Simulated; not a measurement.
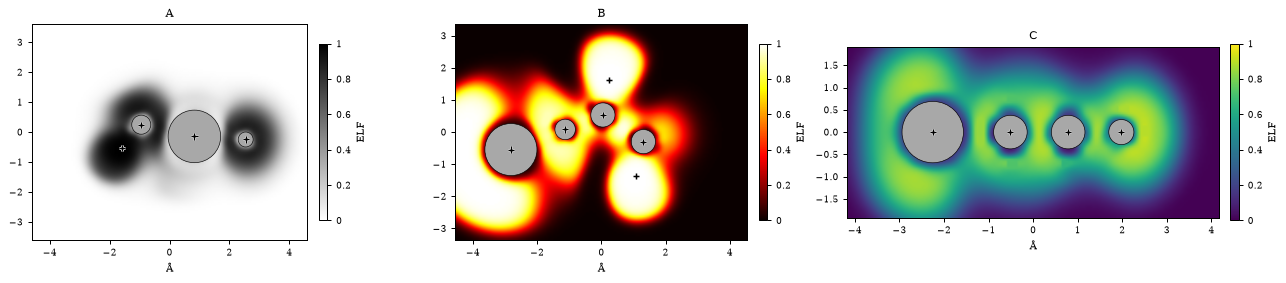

The ELF of 3 systems, each on a plane through atoms (crosses mark nuclei in the plane; grey discs cover the cores).

Method: isolated molecule in a Gaussian basis; Kohn-Sham density functional theory, functional PBE0.

System 1: C₂OSe (SMILES O=C=C=[Se]) (triplet), a plane that holds the molecular axis. Geometry: BLYP-D3(BJ)/def2-SVP.

```yaml
atoms:
  - { symbol: C, position_ang: [0.0000, 0.0000, -0.5108] }
  - { symbol: C, position_ang: [0.0000, 0.0000, 0.7853] }
  - { symbol: O, position_ang: [0.0000, 0.0000, 1.9785] }
  - { symbol: Se, position_ang: [0.0000, 0.0000, -2.2530] }
```

System 2: FH₂NOZn (SMILES O[NH][Zn][F]), the plane of atoms F1, Zn4 and N2. Geometry: B3LYP/6-31G*.

```csv
atom,x (Å),y (Å),z (Å)
F,-1.3130,0.5881,-2.9286
N,0.0016,-0.5620,0.1292
O,1.4267,-0.2530,-0.0557
Zn,-0.7265,0.1413,-1.3801
H,-0.2333,-0.1122,1.0144
H,1.8343,-1.1317,0.0186
```

System 3: C₂H₄AlN, the plane of atoms C1, C2 and H8. Geometry: B3LYP/6-31G*.

```xyz
8

C    -0.7883    0.4804    1.9548
C    -0.3881    0.4698    0.4989
Al   -0.9308    2.6926   -1.5322
N    -0.6148    1.3886   -0.3310
H     0.1016    0.3718    2.5898
H    -1.3108    1.4056    2.2093
H    -1.4345   -0.3809    2.1729
H     0.1475   -0.4500    0.1918
```

> Match each panel to its system.

Panel A is system 2, FH₂NOZn: the plane holds F, N, Zn and H. Zn–F (1.72 Å): the ELF peaks at about 0.80 in the valence shell of F, 0.5 Å from its nucleus, and is about 0.20 at the midpoint. Panel B is system 3, C₂H₄AlN: the plane holds C, Al, N and H. C–N (1.26 Å): the ELF peaks at about 0.90 between the atoms; a short, multiple covalent bond. Panel C is system 1, C₂OSe: the plane holds C, O and Se. C–O (1.19 Å): the ELF peaks at about 0.85 between the atoms; a short, multiple covalent bond.

Time and hardware: 3 timed runs behind this (inputs of 4 to 8 atoms) took 4.2 to 11 s of wall time each, on 1 to 2 threads of Arm Neoverse V1 or Arm Neoverse V2. Launch command of the longest: `dft run input.yaml --threads 1 --pin off --max-ram 2610MiB --events-out events.jsonl --progress --plain --runs-dir runs`. The hosts were shared, so the times are rough. The program was a development build.
